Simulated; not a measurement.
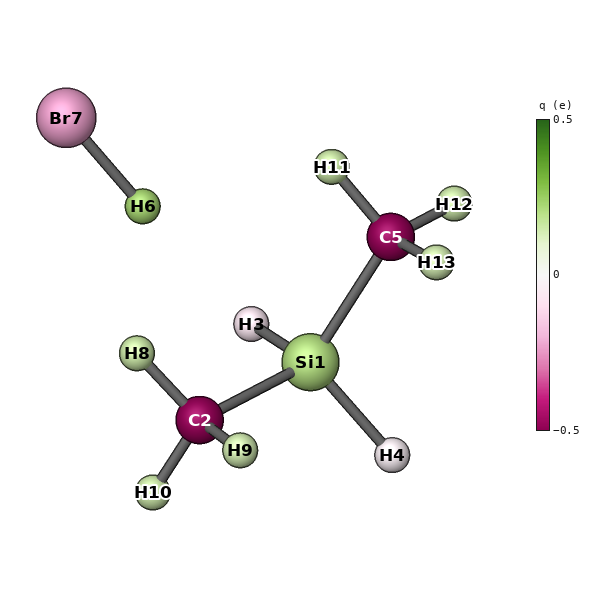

Atoms are coloured by their Mulliken charges. Computed geometry: PBE0-D4/def2-TZVP optimisation. Properties computed with RKS PBE0-D4/def2-TZVP.

List the Mulliken charges.

| atom | value (e) |
| --- | --- |
| Si1 | 0.21 |
| C2 | −0.48 |
| H3 | −0.06 |
| H4 | −0.03 |
| C5 | −0.48 |
| H6 | 0.23 |
| Br7 | −0.24 |
| H8 | 0.15 |
| H9 | 0.14 |
| H10 | 0.14 |
| H11 | 0.15 |
| H12 | 0.14 |
| H13 | 0.14 |

Mulliken values depend strongly on the basis set and can even reverse the polarity of a bond.

Timing: the PBE0-D4/def2-TZVP run behind this (13 atoms in its input) took 55 s of wall time on 8 threads of Arm Neoverse V2. The host was shared with other jobs. The program was a development build.
